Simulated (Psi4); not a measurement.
# Run report: CuNH2, field calculation

- system: CuNH2, SMILES [NH2][Cu]
- method: DSD-PBEP86/aug-cc-pV(D+d)Z, RKS, in an applied electric field (Psi4 1.11)

The geometry comes from this level: PBE0-D4/def2-TZVP.

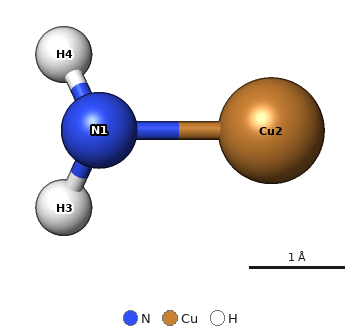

Figure 1. The structure as given in the input (ball-and-stick view, seen on its broad side; atoms are numbered from 1 in the order of the input). Sticks mark near contacts. Bond lengths as drawn: Cu–N 1.83 Å and H–N 1.02 Å.

## Input file (job.py)
```python
import psi4

psi4.set_memory('1600 MB')
psi4.set_num_threads(1)
psi4.set_output_file('cuh2n.out', False)

with open('cuh2n.xyz') as f:
    atoms = ''.join(f.readlines()[2:])
mol = psi4.geometry('0 1\n' + atoms + 'symmetry c1\nno_reorient\nno_com')

psi4.set_options({
    'scf_type': 'disk_df',
    'freeze_core': True,
    'perturb_h': True,
    'perturb_with': 'dipole',
    'perturb_dipole': [0.002, 0.0, 0.0],
})

e, wfn = psi4.energy("dsd-pbep86/aug-cc-pV(D+d)Z", return_wfn=True)
print('E =', round(e, 9))
```

## File cuh2n.xyz
```
4
CuH2N
N     -0.277300     0.250900     0.117500
Cu     1.383600    -0.301600     0.652600
H     -0.862400    -0.581500     0.055500
H     -0.188400     0.571900    -0.845900
```

Command:
```bash
python job.py
```

## What the program printed
```
Psi4 1.11 release

   => Loading Basis Set <=

    Name: AUG-CC-PV(D+D)Z
    Role: ORBITAL
    Keyword: BASIS

         ---------------------------------------------------------
                                   SCF
                              RKS Reference
                        1 Threads,   1525 MiB Core
         ---------------------------------------------------------

  ==> Geometry <==

    Molecular point group: c1
    Full point group: C1

    Geometry (in Angstrom), charge = 0, multiplicity = 1:

       Center              X                  Y                   Z               Mass
    ------------   -----------------  -----------------  -----------------  -----------------
         N           -0.277300000000     0.250900000000     0.117500000000    14.003074004430
         CU           1.383600000000    -0.301600000000     0.652600000000    62.929597720000
         H           -0.862400000000    -0.581500000000     0.055500000000     1.007825032230
         H           -0.188400000000     0.571900000000    -0.845900000000     1.007825032230

  Running in c1 symmetry.

  Rotational constants: A =      6.28529  B =      0.10810  C =      0.10805 [cm^-1]
  Rotational constants: A = 188428.20459  B =   3240.62002  C =   3239.22599 [MHz]
  Nuclear repulsion =   79.538065834285774

  Charge       = 0
  Multiplicity = 1
  Electrons    = 38
  Nalpha       = 19
  Nbeta        = 19

  ==> Algorithm <==

  SCF Algorithm Type is DISK_DF.
  DIIS enabled.
  MOM disabled.
  Fractional occupation disabled.
  Guess Type is SAD.
  Energy threshold   = 1.00e-06
  Density threshold  = 1.00e-06
  Integral threshold = 1.00e-12

  ==> Primary Basis <==

  Basis Set: AUG-CC-PV(D+D)Z
    Blend: AUG-CC-PV(D+D)Z
    Number of shells: 38
    Number of basis functions: 100
    Number of Cartesian functions: 112
    Spherical Harmonics?: true
    Max angular momentum: 3

  ==> DFT Potential <==

   => LibXC <=

    Version 7.1.2

   => Composite Functional: DSD-PBEP86 <=

    DSD-PBEP86 SCS Double Hybrid XC Functional (not dispersion corrected)

    Deriv               =              1
    GGA                 =           TRUE
    Meta                =          FALSE

    Exchange Hybrid     =           TRUE
    MP2 Hybrid          =           TRUE

   => Exchange Functionals <=

    0.2800     XC_GGA_X_PBE

   => Exact (HF) Exchange <=

    0.7200               HF

   => Correlation Functionals <=

    0.4400     XC_GGA_C_P86

   => MP2 Correlation <=

    MP2 SCS Hybrid      =           TRUE
    MP2 OS Alpha        =       0.510000
    MP2 SS Alpha        =       0.360000

   => LibXC Density Thresholds  <==

    XC_GGA_C_P86:  1.00E-15
    XC_GGA_X_PBE:  1.00E-15

   => Molecular Quadrature <=

    Radial Scheme          =       TREUTLER
    Pruning Scheme         =           NONE
    Nuclear Scheme         =       TREUTLER

    Blocking Scheme        =         OCTREE
    BS radius alpha        =              1
    Pruning alpha          =              1
    Radial Points          =             75
    Spherical Points       =            302
    Total Points           =          88508
    Total Blocks           =            728
    Max Points             =            256
    Max Functions          =            100
    Weights Tolerance      =       1.00E-15

   => Loading Basis Set <=

    Name: (AUG-CC-PV(D+D)Z AUX)
    Role: JKFIT
    Keyword: DF_BASIS_SCF

  ==> Integral Setup <==

  ==> DiskDFJK: Density-Fitted J/K Matrices <==

    J tasked:                  Yes
    K tasked:                  Yes
    wK tasked:                  No
    Integrals threads:           1
    Memory [MiB]:              888
    Algorithm:                Core
    Integral Cache:           NONE
    Schwarz Cutoff:          1E-12
    Fitting Condition:       1E-10

   => Auxiliary Basis Set <=

  Basis Set: (AUG-CC-PV(D+D)Z AUX)
    Blend: AUG-CC-PVDZ-JKFIT + DEF2-UNIVERSAL-JKFIT
    Number of shells: 110
    Number of basis functions: 414
    Number of Cartesian functions: 548
    Spherical Harmonics?: true
    Max angular momentum: 6

  Cached 100.0% of DFT collocation blocks in 0.249 [GiB].

  Perturbing V by 0.002000 mu(x).
  Minimum eigenvalue in the overlap matrix is 5.4119711433E-04.
  Reciprocal condition number of the overlap matrix is 6.8129868113E-05.
    Using symmetric orthogonalization.

  ==> Pre-Iterations <==

  SCF Guess: Superposition of Atomic Densities via on-the-fly atomic UHF (no occupation information).

   -------------------------
    Irrep   Nso     Nmo
   -------------------------
     A        100     100
   -------------------------
    Total     100     100
   -------------------------

  ==> Iterations <==

                           Total Energy        Delta E     RMS |[F,P]|

   @DF-RKS iter SAD: -1692.07645012352896   -1.69208e+03   0.00000e+00
   @DF-RKS iter   1: -1692.78495488439603   -7.08505e-01   3.78041e-02 ADIIS/DIIS
   @DF-RKS iter   2: -1652.10029306013098    4.06847e+01   7.56103e-02 ADIIS/DIIS
   @DF-RKS iter   3: -1695.15580940959353   -4.30555e+01   1.06608e-02 ADIIS/DIIS
   @DF-RKS iter   4: -1695.35011290101693   -1.94303e-01   2.03561e-03 ADIIS/DIIS
   @DF-RKS iter   5: -1695.36156243986647   -1.14495e-02   9.98580e-04 ADIIS/DIIS
   @DF-RKS iter   6: -1695.36575914950845   -4.19671e-03   1.95885e-04 ADIIS/DIIS
   @DF-RKS iter   7: -1695.36602857645198   -2.69427e-04   1.03278e-04 ADIIS/DIIS
   @DF-RKS iter   8: -1695.36608804859861   -5.94721e-05   2.59096e-05 DIIS
   @DF-RKS iter   9: -1695.36610295619062   -1.49076e-05   2.49564e-05 DIIS
   @DF-RKS iter  10: -1695.36610523606396   -2.27987e-06   6.06707e-06 DIIS
   @DF-RKS iter  11: -1695.36610583958191   -6.03518e-07   1.89287e-06 DIIS
   @DF-RKS iter  12: -1695.36610593469686   -9.51150e-08   4.02175e-07 DIIS
  Energy and wave function converged.

  ==> Post-Iterations <==

   Electrons on quadrature grid:
      Ntotal   =   37.9999970545 ; deviation = -2.946e-06

    Orbital Energies [Eh]
    ---------------------

    Doubly Occupied:

       1A   -326.784048     2A    -40.132381     3A    -35.066254
       4A    -35.065755     5A    -35.064327     6A    -15.068842
       7A     -4.778886     8A     -3.154371     9A     -3.150269
      10A     -3.149242    11A     -0.959110    12A     -0.528477
      13A     -0.464547    14A     -0.437262    15A     -0.429223
      16A     -0.429167    17A     -0.422615    18A     -0.350989
      19A     -0.289088

    Virtual:

      20A     -0.034490    21A      0.012864    22A      0.015408
      23A      0.021807    24A      0.035334    25A      0.074798
      26A      0.078602    27A      0.084197    28A      0.085758
      29A      0.110673    30A      0.171368    31A      0.172025
      32A      0.185625    33A      0.207349    34A      0.217641
      35A      0.227503    36A      0.235778    37A      0.238381
      38A      0.239630    39A      0.294760    40A      0.307242
      41A      0.326296    42A      0.334409    43A      0.359962
      44A      0.473006    45A      0.499009    46A      0.528900
      47A      0.530630    48A      0.574926    49A      0.642039
      50A      0.649882    51A      0.656785    52A      0.688712
      53A      0.728906    54A      0.738121    55A      0.802836
      56A      0.846012    57A      0.894878    58A      0.932245
      59A      0.990621    60A      1.019682    61A      1.187871
      62A      1.203008    63A      1.330484    64A      1.484310
      65A      1.607460    66A      1.621022    67A      1.625975
      68A      1.645119    69A      1.672234    70A      1.720496
      71A      1.804508    72A      1.836492    73A      1.848564
      74A      1.922368    75A      1.976194    76A      2.057161
      77A      2.158529    78A      2.251112    79A      2.276139
      80A      2.394763    81A      2.409405    82A      2.418150
      83A      2.644866    84A      2.768769    85A      2.773472
      86A      2.859323    87A      3.164263    88A      3.271147
      89A      3.277682    90A      3.333101    91A      3.352277
      92A      3.530159    93A      3.771524    94A      6.127718
      95A      6.128393    96A      6.180971    97A      6.199010
      98A      6.356680    99A      6.405860   100A      6.534064

    Final Occupation by Irrep:
              A
    DOCC [    19 ]
    NA   [    19 ]
    NB   [    19 ]

  @DF-RKS Final Energy: -1695.36610593469686

   => Energetics <=

    Nuclear Repulsion Energy =             79.5380658342857743
    One-Electron Energy =               -2523.4020386001211591
    Two-Electron Energy =                 769.7567608858936410
    DFT Exchange-Correlation Energy =     -21.2588940547549150
    Empirical Dispersion Energy =           0.0000000000000000
    VV10 Nonlocal Energy =                  0.0000000000000000
    Total Energy =                      -1695.3661059346968614

Computation Completed

Properties will be evaluated at   0.000000,   0.000000,   0.000000 [a0]

Properties computed using the SCF density matrix

 Multipole Moments:

 ------------------------------------------------------------------------------------
     Multipole            Electronic (a.u.)      Nuclear  (a.u.)        Total (a.u.)
 ------------------------------------------------------------------------------------

 L = 1.  Multiply by 2.5417464519 to convert [e a0] to [Debye]
 Dipole X            :        -68.7989068           70.1702554            1.3713485
 Dipole Y            :         12.5267772          -13.2275160           -0.7007387
 Dipole Z            :        -35.6512570           35.8244830            0.1732261
 Magnitude           :                                                    1.5497222

 ------------------------------------------------------------------------------------

	total time  =         13 seconds =       0.22 minutes

   => Loading Basis Set <=

    Name: (AUG-CC-PV(D+D)Z AUX)
    Role: RIFIT
    Keyword: DF_BASIS_MP2

	 --------------------------------------------------------
	                          DF-MP2
	      2nd-Order Density-Fitted Moller-Plesset Theory
	              RMP2 Wavefunction,   1 Threads

	 --------------------------------------------------------

   => Auxiliary Basis Set <=

  Basis Set: (AUG-CC-PV(D+D)Z AUX)
    Blend: AUG-CC-PVDZ-RI + DEF2-QZVPP-RI
    Number of shells: 102
    Number of basis functions: 434
    Number of Cartesian functions: 612
    Spherical Harmonics?: true
    Max angular momentum: 6

	 --------------------------------------------------------
	                 NBF =   100, NAUX =   434
	 --------------------------------------------------------
	   CLASS    FOCC     OCC    AOCC    AVIR     VIR    FVIR
	   PAIRS      10      19       9      81      81       0
	 --------------------------------------------------------

	-----------------------------------------------------------
	 ==================> DF-MP2 Energies <====================
	-----------------------------------------------------------
	 Reference Energy          =   -1695.3661059346968614 [Eh]
	 Singles Energy            =      -0.0000000000000000 [Eh]
	 Same-Spin Energy          =      -0.2637215394727593 [Eh]
	 Opposite-Spin Energy      =      -0.5148952432914284 [Eh]
	 Correlation Energy        =      -0.7786167827641878 [Eh]
	 Total Energy              =   -1696.1447227174610362 [Eh]
	-----------------------------------------------------------
	 ================> DF-SCS-MP2 Energies <==================
	-----------------------------------------------------------
	 SCS Same-Spin Scale       =       0.3600000000000000 [-]
	 SCS Opposite-Spin Scale   =       0.5100000000000000 [-]
	 SCS Same-Spin Energy      =      -0.0949397542101934 [Eh]
	 SCS Opposite-Spin Energy  =      -0.2625965740786285 [Eh]
	 SCS Correlation Energy    =      -0.7057814717739672 [Eh]
	 SCS Total Energy          =   -1696.0718874064707506 [Eh]
	-----------------------------------------------------------

    DSD-PBEP86 Energy Summary
    -------------------------
    DFT Reference Energy                  = -1695.3661059346968614
    Scaled MP2 Correlation                =    -0.3575363282888219
    @Final double-hybrid DFT total energy = -1695.7236422629857771

	total time  =          2 seconds =       0.03 minutes
```

## Standard output
```
E = -1695.723642263
```

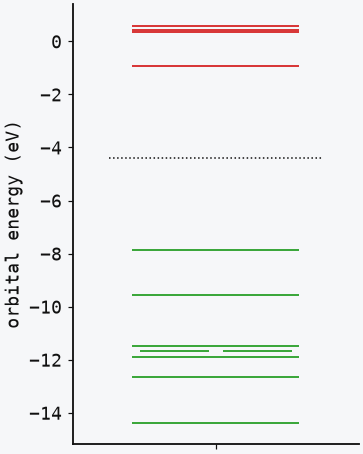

Figure 2. Orbital energies near the frontier; the dotted line parts filled from empty levels, and levels within 0.02 eV of each other stand side by side. Highest filled −7.87 eV, lowest empty −0.94 eV, 6.93 eV apart.

## Results in brief

| quantity | value |
| --- | --- |
| outcome | converged |
| total energy | −1695.723642 hartree |
| SCF energy | −1695.366106 hartree |
| basis functions | 100 |
| HOMO | −7.87 eV |
| LUMO | −0.94 eV |
| hardware | 1 thread of Intel Xeon @ 2.90GHz (Ice Lake), 16 GiB of memory available, shared host |
| wall time | 16 s |
| peak memory | 1.3 GiB |
